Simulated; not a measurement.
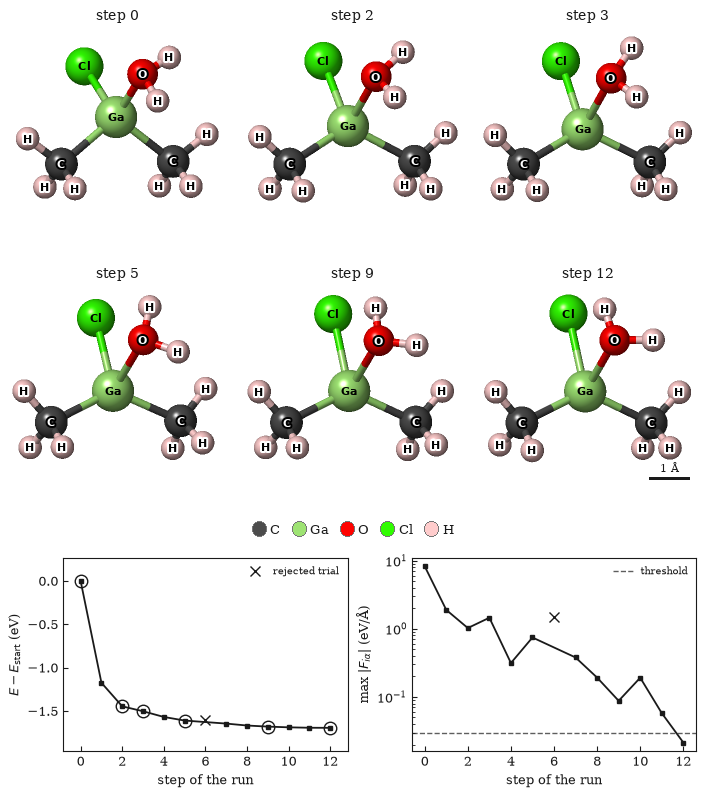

Frames of a relaxation of C$_{2}$H$_{8}$ClGaO (coarse preliminary run), marked on the history of the run. The picture is a ball-and-stick view, seen from a free direction.

The start comes from a force field.

Computed with an electronic-structure code, RKS PBE-D4/def2-SVP. (force threshold 0.03 eV/Å; at most 200 steps)

What happens along the run?

The atom that moves furthest after the best rigid fit is an H atom (0.96 Å). By element the largest moves are H 0.96 Å, Cl 0.66 Å, Ga 0.43 Å, O 0.28 Å, C 0.25 Å. Near-neighbour distances that change, for instance: Ga–O 1.847 → 2.201 Å, H–O 0.867 → 0.994 Å, H–O 1.033 → 0.978 Å, Cl–Ga 2.217 → 2.272 Å. Bond angles that change, for instance: O–Ga–Cl 108.1° → 82.9°, C–Ga–C 107.2° → 131.7°, Ga–O–H 108.1° → 88.8°. Among other motions, groups turn about Ga–O by about 70°. The energy falls by 1.693 eV in 11 accepted moves (12 points after the start). The largest force component goes from 8.3 to 0.021 eV/Å. The line search rejected the trial step at point 6 of the run, counted from 0. Cost: 21 s on 4 threads of Arm Neoverse V2, with other jobs on the host. From step 0 to 2: an H atom moves most (0.31 Å), energy −1.445 eV. From step 2 to 3: an H atom moves most (0.19 Å), energy −0.057 eV. From step 3 to 5: an H atom moves most (0.34 Å), energy −0.107 eV. From step 5 to 9: an H atom moves most (0.25 Å), energy −0.070 eV. From step 9 to 12: an H atom moves most (0.20 Å), energy −0.014 eV.

```tsv
step	E − E(0), eV	largest force component, eV/Å	note
0	0.0000	8.2673	
1	-1.1736	1.8963	
2	-1.4451	1.0273	
3	-1.5019	1.4550	
4	-1.5676	0.3147	
5	-1.6091	0.7464	
6	-1.6008	1.4765	rejected
7	-1.6441	0.3797	
8	-1.6664	0.1923	
9	-1.6789	0.0877	
10	-1.6873	0.1915	
11	-1.6922	0.0579	
12	-1.6932	0.0214
```
